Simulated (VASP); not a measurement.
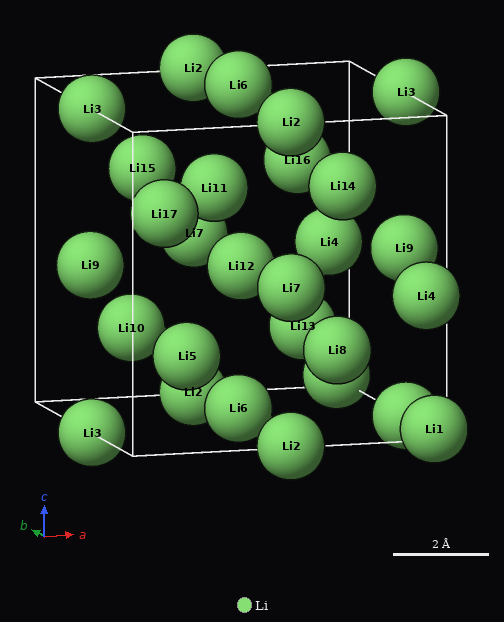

The structure as given in the input (spheres-only view of the cell of the calculation, seen slightly off an axis; atoms are numbered from 1 in the order of the input). An atom can appear more than once, as a periodic image.

Li: molecular dynamics (part 1 of 5)

Li (defect cell, 17 atoms in the cell), computed with Kohn-Sham DFT of a periodic cell, PBE, VASP PAW PBE potentials, recommended, no spin polarisation (VASP 6.6.1).

It belongs to a series of runs on one base structure; here: dynamics from the start.

INCAR:
```
SYSTEM = Li
PREC = Accurate
ENCUT = 520
EDIFF = 1E-5
ISMEAR = -1
SIGMA = 0.15
LREAL = Auto
LASPH = .TRUE.
NELM = 100
ALGO = Normal
ISIF = 2
LWAVE = .FALSE.
LCHARG = .FALSE.
GGA = PE
NBANDS = 40
IBRION = 0
NSW = 40
POTIM = 1.5
TEBEG = 600.0
TEEND = 600.0
ISYM = 0
NELMIN = 4
RANDOM_SEED = 782112 0 0
MDALGO = 2
SMASS = 0
```

KPOINTS:
```
regular mesh
0
G
  2 2 2
  0 0 0
```

POSCAR:
```
Li
1.0
    6.9800000000      0.0000000000      0.0000000000
    0.0000000000      6.9800000000      0.0000000000
    0.0000000000      0.0000000000      6.9800000000
Li
17
Direct
   -0.0459273100     -0.0175851800      0.0370472900
    0.4997797200     -0.0106519600      0.0071768400
    0.0160763400      0.4706719700     -0.0070421100
   -0.0720555000     -0.0208218500      0.4503922200
    0.2442452200      0.2330263700      0.2570659100
    0.4988576000      0.5227532900      0.0338115300
    0.5015317600     -0.0109473200      0.4960550700
    0.7332930200      0.2631476700      0.2454524500
    0.0114825600      0.4726034900      0.5099316900
    0.2288465500      0.7530171400      0.2582069400
    0.3604643200      0.3256671000      0.7559925300
    0.5067669100      0.5208419600      0.4733404800
    0.7619116800      0.7093106000      0.2432057400
    0.7472437300      0.2533649300      0.7529081600
    0.2560072600      0.7267704600      0.7531827700
    0.7516455800      0.7324817900      0.7529876600
    0.1253530400      0.0817742400      0.7290044300
```

Run on 1 thread of AMD EPYC (Zen 3), 1656 GiB of memory available, shared host.

Launch command:
```bash
cat potpaw_PBE.64/Li_sv/POTCAR > POTCAR
mpirun -np 1 vasp_std > vasp.out
```

OSZICAR:
```
N       E                     dE             d eps       ncg     rms          rms(c)
DAV:   1     0.293521596820E+03    0.29352E+03   -0.22162E+04   640   0.127E+03
DAV:   2     0.464812463010E+02   -0.24704E+03   -0.23164E+03   664   0.338E+02
DAV:   3    -0.158817628003E+02   -0.62363E+02   -0.60608E+02  1176   0.836E+01
DAV:   4    -0.291263286973E+02   -0.13245E+02   -0.13038E+02  1088   0.651E+01
DAV:   5    -0.318197382205E+02   -0.26934E+01   -0.26927E+01  1216   0.183E+01    0.144E+00
DAV:   6    -0.317842587467E+02    0.35479E-01   -0.57613E-01   968   0.426E+00    0.741E-01
DAV:   7    -0.317681920440E+02    0.16067E-01   -0.95257E-02  1096   0.123E+00    0.194E-01
DAV:   8    -0.317691034066E+02   -0.91136E-03   -0.17281E-02  1040   0.512E-01    0.130E-01
DAV:   9    -0.317691174322E+02   -0.14026E-04   -0.11776E-03  1024   0.152E-01    0.614E-02
DAV:  10    -0.317691155891E+02    0.18431E-05   -0.18550E-04   944   0.704E-02    0.115E-02
DAV:  11    -0.317691158079E+02   -0.21881E-06   -0.60581E-05   864   0.361E-02
      1 T=   600. E= -.30528693E+02 F= -.31769116E+02 E0= -.31406634E+02  EK= 0.12404E+01 SP= 0.00E+00 SK= 0.00E+00
       N       E                     dE             d eps       ncg     rms          rms(c)
DAV:   1    -0.317004240054E+02    0.68692E-01   -0.34333E+01   640   0.360E+01    0.334E-01
DAV:   2    -0.317569611669E+02   -0.56537E-01   -0.59040E-01   784   0.424E+00    0.832E-02
DAV:   3    -0.317613907658E+02   -0.44296E-02   -0.45719E-02  1112   0.949E-01    0.107E-01
DAV:   4    -0.317614302559E+02   -0.39490E-04   -0.11188E-03  1016   0.167E-01    0.732E-02
DAV:   5    -0.317613708435E+02    0.59412E-04   -0.17402E-04   984   0.937E-02    0.140E-02
DAV:   6    -0.317613899792E+02   -0.19136E-04   -0.17270E-04  1040   0.527E-02    0.163E-02
DAV:   7    -0.317613894222E+02    0.55700E-06   -0.60824E-06   488   0.161E-02
      2 T=   596. E= -.30528130E+02 F= -.31761389E+02 E0= -.31398659E+02  EK= 0.12333E+01 SP= -.12E-04 SK= 0.91E-08
       N       E                     dE             d eps       ncg     rms          rms(c)
DAV:   1    -0.317332551107E+02    0.28135E-01   -0.20514E-01   656   0.562E+00    0.136E-01
DAV:   2    -0.317421995952E+02   -0.89445E-02   -0.89877E-02   728   0.178E+00    0.354E-02
DAV:   3    -0.317429114668E+02   -0.71187E-03   -0.69213E-03  1072   0.360E-01    0.463E-02
DAV:   4    -0.317429180883E+02   -0.66215E-05   -0.13528E-04   912   0.581E-02    0.367E-02
DAV:   5    -0.317429167866E+02    0.13017E-05   -0.60614E-06   512   0.236E-02
      3 T=   587. E= -.30528135E+02 F= -.31742917E+02 E0= -.31380207E+02  EK= 0.12150E+01 SP= -.21E-03 SK= 0.23E-05
       N       E                     dE             d eps       ncg     rms          rms(c)
DAV:   1    -0.317100699142E+02    0.32848E-01   -0.58878E-02   704   0.474E+00    0.642E-02
DAV:   2    -0.317139827324E+02   -0.39128E-02   -0.37719E-02   720   0.121E+00    0.129E-02
DAV:   3    -0.317142120589E+02   -0.22933E-03   -0.21936E-03  1040   0.195E-01    0.232E-02
DAV:   4    -0.317142144732E+02   -0.24143E-05   -0.44162E-05   776   0.328E-02
      4 T=   574. E= -.30528147E+02 F= -.31714214E+02 E0= -.31351784E+02  EK= 0.11871E+01 SP= -.10E-02 SK= 0.28E-04
       N       E                     dE             d eps       ncg     rms          rms(c)
DAV:   1    -0.316719876807E+02    0.42224E-01   -0.55757E-02   664   0.463E+00    0.309E-02
DAV:   2    -0.316756169530E+02   -0.36293E-02   -0.34678E-02   752   0.117E+00    0.372E-02
DAV:   3    -0.316757873903E+02   -0.17044E-03   -0.17137E-03  1024   0.173E-01    0.385E-02
DAV:   4    -0.316757880585E+02   -0.66815E-06   -0.36916E-05   792   0.313E-02
      5 T=   556. E= -.30528049E+02 F= -.31675788E+02 E0= -.31313882E+02  EK= 0.11508E+01 SP= -.32E-02 SK= 0.15E-03
       N       E                     dE             d eps       ncg     rms          rms(c)
DAV:   1    -0.316261887203E+02    0.49599E-01   -0.39261E-02   736   0.446E+00    0.121E-01
DAV:   2    -0.316288566592E+02   -0.26679E-02   -0.26002E-02   736   0.103E+00    0.637E-02
DAV:   3    -0.316290104023E+02   -0.15374E-03   -0.13676E-03  1104   0.156E-01    0.126E-02
DAV:   4    -0.316290253634E+02   -0.14961E-04   -0.92692E-05   912   0.412E-02    0.444E-03
DAV:   5    -0.316290260195E+02   -0.65609E-06   -0.59924E-06   488   0.154E-02
      6 T=   536. E= -.30527926E+02 F= -.31629026E+02 E0= -.31267879E+02  EK= 0.11082E+01 SP= -.76E-02 SK= 0.54E-03
       N       E                     dE             d eps       ncg     rms          rms(c)
DAV:   1    -0.315730278336E+02    0.55998E-01   -0.31961E-02   752   0.430E+00    0.573E-02
DAV:   2    -0.315752962936E+02   -0.22685E-02   -0.21627E-02   728   0.924E-01    0.385E-02
DAV:   3    -0.315753921268E+02   -0.95833E-04   -0.10445E-03  1016   0.142E-01    0.357E-02
DAV:   4    -0.315753724051E+02    0.19722E-04   -0.38035E-05   632   0.513E-02    0.797E-03
DAV:   5    -0.315753768512E+02   -0.44461E-05   -0.28025E-05   648   0.275E-02
      7 T=   513. E= -.30527827E+02 F= -.31575377E+02 E0= -.31215180E+02  EK= 0.10613E+01 SP= -.15E-01 SK= 0.15E-02
       N       E                     dE             d eps       ncg     rms          rms(c)
DAV:   1    -0.315141264218E+02    0.61246E-01   -0.25229E-02   752   0.411E+00    0.399E-02
DAV:   2    -0.315158338660E+02   -0.17074E-02   -0.16206E-02   720   0.814E-01    0.193E-02
DAV:   3    -0.315159035998E+02   -0.69734E-04   -0.64024E-04  1016   0.105E-01    0.949E-03
DAV:   4    -0.315159052553E+02   -0.16554E-05   -0.12200E-05   568   0.208E-02
      8 T=   489. E= -.30527703E+02 F= -.31515905E+02 E0= -.31156821E+02  EK= 0.10121E+01 SP= -.27E-01 SK= 0.35E-02
       N       E                     dE             d eps       ncg     rms          rms(c)
DAV:   1    -0.314503762013E+02    0.65527E-01   -0.18217E-02   800   0.398E+00    0.294E-02
DAV:   2    -0.314517689493E+02   -0.13927E-02   -0.13137E-02   736   0.743E-01    0.119E-02
DAV:   3    -0.314518241147E+02   -0.55165E-04   -0.50758E-04  1032   0.932E-02    0.101E-02
DAV:   4    -0.314518241932E+02   -0.78423E-07   -0.81858E-06   544   0.166E-02
      9 T=   465. E= -.30527550E+02 F= -.31451824E+02 E0= -.31093988E+02  EK= 0.96222E+00 SP= -.45E-01 SK= 0.71E-02
       N       E                     dE             d eps       ncg     rms          rms(c)
DAV:   1    -0.313834967784E+02    0.68327E-01   -0.15806E-02   752   0.386E+00    0.255E-02
DAV:   2    -0.313847094512E+02   -0.12127E-02   -0.11429E-02   728   0.691E-01    0.108E-02
DAV:   3    -0.313847510765E+02   -0.41625E-04   -0.38590E-04  1024   0.828E-02    0.834E-03
DAV:   4    -0.313847510980E+02   -0.21462E-07   -0.63034E-06   520   0.153E-02
     10 T=   442. E= -.30527482E+02 F= -.31384751E+02 E0= -.31028278E+02  EK= 0.91379E+00 SP= -.70E-01 SK= 0.13E-01
       N       E                     dE             d eps       ncg     rms          rms(c)
DAV:   1    -0.313149856838E+02    0.69765E-01   -0.12818E-02   824   0.375E+00    0.246E-02
DAV:   2    -0.313160174312E+02   -0.10317E-02   -0.96939E-03   736   0.642E-01    0.829E-03
DAV:   3    -0.313160537403E+02   -0.36309E-04   -0.33309E-04  1024   0.773E-02    0.812E-03
DAV:   4    -0.313160537531E+02   -0.12870E-07   -0.47714E-06   488   0.138E-02
     11 T=   420. E= -.30527358E+02 F= -.31316054E+02 E0= -.30961032E+02  EK= 0.86865E+00 SP= -.10E+00 SK= 0.22E-01
       N       E                     dE             d eps       ncg     rms          rms(c)
DAV:   1    -0.312464888875E+02    0.69565E-01   -0.12872E-02   760   0.365E+00    0.207E-02
DAV:   2    -0.312473957799E+02   -0.90689E-03   -0.85028E-03   728   0.600E-01    0.903E-03
DAV:   3    -0.312474244472E+02   -0.28667E-04   -0.26277E-04  1024   0.692E-02    0.772E-03
DAV:   4    -0.312474243976E+02    0.49532E-07   -0.41920E-06   480   0.132E-02
     12 T=   401. E= -.30527322E+02 F= -.31247424E+02 E0= -.30893924E+02  EK= 0.82862E+00 SP= -.14E+00 SK= 0.36E-01
       N       E                     dE             d eps       ncg     rms          rms(c)
DAV:   1    -0.311792553879E+02    0.68169E-01   -0.98909E-03   824   0.355E+00    0.215E-02
DAV:   2    -0.311800463655E+02   -0.79098E-03   -0.73994E-03   736   0.561E-01    0.822E-03
DAV:   3    -0.311800713897E+02   -0.25024E-04   -0.22473E-04  1000   0.645E-02    0.695E-03
DAV:   4    -0.311800713656E+02    0.24090E-07   -0.36176E-06   488   0.131E-02
     13 T=   385. E= -.30527204E+02 F= -.31180071E+02 E0= -.30828142E+02  EK= 0.79534E+00 SP= -.20E+00 SK= 0.54E-01
       N       E                     dE             d eps       ncg     rms          rms(c)
DAV:   1    -0.311144665692E+02    0.65605E-01   -0.80598E-03   768   0.346E+00    0.198E-02
DAV:   2    -0.311151706692E+02   -0.70410E-03   -0.65820E-03   728   0.532E-01    0.800E-03
DAV:   3    -0.311151906674E+02   -0.19998E-04   -0.18035E-04  1016   0.593E-02    0.691E-03
DAV:   4    -0.311151905803E+02    0.87068E-07   -0.33656E-06   464   0.124E-02
     14 T=   372. E= -.30527017E+02 F= -.31115191E+02 E0= -.30764875E+02  EK= 0.77028E+00 SP= -.26E+00 SK= 0.77E-01
       N       E                     dE             d eps       ncg     rms          rms(c)
DAV:   1    -0.310532343162E+02    0.61956E-01   -0.82054E-03   832   0.340E+00    0.183E-02
DAV:   2    -0.310538647072E+02   -0.63039E-03   -0.58695E-03   712   0.499E-01    0.826E-03
DAV:   3    -0.310538836221E+02   -0.18915E-04   -0.17243E-04  1048   0.572E-02    0.782E-03
DAV:   4    -0.310538836420E+02   -0.19927E-07   -0.28200E-06   488   0.108E-02
     15 T=   365. E= -.30526896E+02 F= -.31053884E+02 E0= -.30705211E+02  EK= 0.75479E+00 SP= -.33E+00 SK= 0.11E+00
       N       E                     dE             d eps       ncg     rms          rms(c)
DAV:   1    -0.309961321217E+02    0.57752E-01   -0.68026E-03   792   0.337E+00    0.168E-02
DAV:   2    -0.309967332032E+02   -0.60108E-03   -0.56038E-03   720   0.490E-01    0.868E-03
DAV:   3    -0.309967495710E+02   -0.16368E-04   -0.14879E-04  1016   0.532E-02    0.767E-03
DAV:   4    -0.309967495324E+02    0.38562E-07   -0.23161E-06   464   0.104E-02
     16 T=   363. E= -.30526650E+02 F= -.30996750E+02 E0= -.30649753E+02  EK= 0.75023E+00 SP= -.42E+00 SK= 0.14E+00
       N       E                     dE             d eps       ncg     rms          rms(c)
DAV:   1    -0.309441045901E+02    0.52645E-01   -0.57412E-03   824   0.338E+00    0.184E-02
DAV:   2    -0.309446635226E+02   -0.55893E-03   -0.51971E-03   712   0.476E-01    0.707E-03
DAV:   3    -0.309446778896E+02   -0.14367E-04   -0.12649E-04  1040   0.499E-02    0.656E-03
DAV:   4    -0.309446779074E+02   -0.17784E-07   -0.21988E-06   480   0.986E-03
     17 T=   367. E= -.30526392E+02 F= -.30944678E+02 E0= -.30599382E+02  EK= 0.75815E+00 SP= -.52E+00 SK= 0.18E+00
       N       E                     dE             d eps       ncg     rms          rms(c)
DAV:   1    -0.308979540083E+02    0.46724E-01   -0.61416E-03   792   0.341E+00    0.170E-02
DAV:   2    -0.308985288887E+02   -0.57488E-03   -0.53440E-03   720   0.480E-01    0.825E-03
DAV:   3    -0.308985438095E+02   -0.14921E-04   -0.13507E-04  1016   0.507E-02    0.730E-03
DAV:   4    -0.308985438429E+02   -0.33490E-07   -0.25937E-06   464   0.104E-02
     18 T=   377. E= -.30526078E+02 F= -.30898544E+02 E0= -.30554991E+02  EK= 0.78059E+00 SP= -.63E+00 SK= 0.22E+00
       N       E                     dE             d eps       ncg     rms          rms(c)
DAV:   1    -0.308580388974E+02    0.40505E-01   -0.69205E-03   800   0.349E+00    0.179E-02
DAV:   2    -0.308586288523E+02   -0.58995E-03   -0.54828E-03   720   0.488E-01    0.862E-03
DAV:   3    -0.308586455535E+02   -0.16701E-04   -0.15100E-04  1040   0.526E-02    0.738E-03
DAV:   4    -0.308586456406E+02   -0.87112E-07   -0.22377E-06   464   0.101E-02
     19 T=   396. E= -.30525693E+02 F= -.30858646E+02 E0= -.30516876E+02  EK= 0.81931E+00 SP= -.75E+00 SK= 0.26E+00
       N       E                     dE             d eps       ncg     rms          rms(c)
DAV:   1    -0.308244458490E+02    0.34200E-01   -0.60094E-03   808   0.360E+00    0.188E-02
DAV:   2    -0.308250831530E+02   -0.63730E-03   -0.59312E-03   728   0.509E-01    0.854E-03
DAV:   3    -0.308250997357E+02   -0.16583E-04   -0.14824E-04  1016   0.528E-02    0.777E-03
DAV:   4    -0.308250999043E+02   -0.16856E-06   -0.25570E-06   472   0.111E-02
     20 T=   424. E= -.30525256E+02 F= -.30825100E+02 E0= -.30485174E+02  EK= 0.87614E+00 SP= -.88E+00 SK= 0.31E+00
       N       E                     dE             d eps       ncg     rms          rms(c)
DAV:   1    -0.307975291393E+02    0.27571E-01   -0.68421E-03   864   0.376E+00    0.208E-02
DAV:   2    -0.307982416391E+02   -0.71250E-03   -0.66276E-03   712   0.541E-01    0.941E-03
DAV:   3    -0.307982595731E+02   -0.17934E-04   -0.16068E-04  1016   0.563E-02    0.791E-03
DAV:   4    -0.307982598690E+02   -0.29594E-06   -0.30509E-06   464   0.116E-02
     21 T=   461. E= -.30524870E+02 F= -.30798260E+02 E0= -.30460247E+02  EK= 0.95331E+00 SP= -.10E+01 SK= 0.34E+00
       N       E                     dE             d eps       ncg     rms          rms(c)
DAV:   1    -0.307766066680E+02    0.21653E-01   -0.10030E-02   840   0.396E+00    0.240E-02
DAV:   2    -0.307774689985E+02   -0.86233E-03   -0.80613E-03   712   0.591E-01    0.103E-02
DAV:   3    -0.307774951941E+02   -0.26196E-04   -0.23917E-04  1064   0.653E-02    0.947E-03
DAV:   4    -0.307774954797E+02   -0.28567E-06   -0.30533E-06   456   0.119E-02
     22 T=   509. E= -.30524465E+02 F= -.30777495E+02 E0= -.30441494E+02  EK= 0.10523E+01 SP= -.12E+01 SK= 0.37E+00
       N       E                     dE             d eps       ncg     rms          rms(c)
DAV:   1    -0.307609313041E+02    0.16564E-01   -0.10718E-02   832   0.420E+00    0.283E-02
DAV:   2    -0.307619770311E+02   -0.10457E-02   -0.97886E-03   712   0.654E-01    0.117E-02
DAV:   3    -0.307620073131E+02   -0.30282E-04   -0.27528E-04  1056   0.715E-02    0.960E-03
DAV:   4    -0.307620079762E+02   -0.66311E-06   -0.47858E-06   480   0.140E-02
     23 T=   567. E= -.30524161E+02 F= -.30762008E+02 E0= -.30428121E+02  EK= 0.11737E+01 SP= -.13E+01 SK= 0.39E+00
       N       E                     dE             d eps       ncg     rms          rms(c)
DAV:   1    -0.307492942805E+02    0.12713E-01   -0.11506E-02   832   0.448E+00    0.313E-02
DAV:   2    -0.307506122503E+02   -0.13180E-02   -0.12376E-02   704   0.738E-01    0.133E-02
DAV:   3    -0.307506520226E+02   -0.39772E-04   -0.36419E-04  1040   0.822E-02    0.126E-02
DAV:   4    -0.307506525009E+02   -0.47827E-06   -0.61251E-06   472   0.158E-02
     24 T=   637. E= -.30523935E+02 F= -.30750653E+02 E0= -.30419014E+02  EK= 0.13171E+01 SP= -.15E+01 SK= 0.39E+00
       N       E                     dE             d eps       ncg     rms          rms(c)
DAV:   1    -0.307401324968E+02    0.10520E-01   -0.14710E-02   840   0.477E+00    0.357E-02
DAV:   2    -0.307417649103E+02   -0.16324E-02   -0.15347E-02   696   0.824E-01    0.154E-02
DAV:   3    -0.307418142003E+02   -0.49290E-04   -0.45415E-04  1040   0.931E-02    0.130E-02
DAV:   4    -0.307418151776E+02   -0.97727E-06   -0.79762E-06   480   0.191E-02
     25 T=   716. E= -.30523902E+02 F= -.30741815E+02 E0= -.30412561E+02  EK= 0.14799E+01 SP= -.16E+01 SK= 0.37E+00
       N       E                     dE             d eps       ncg     rms          rms(c)
```

Cost: the PBE dynamics run behind this (17 atoms in its input) took 36 min on one MPI rank of AMD EPYC 7R13 (Zen 3). The machine was shared with other jobs.
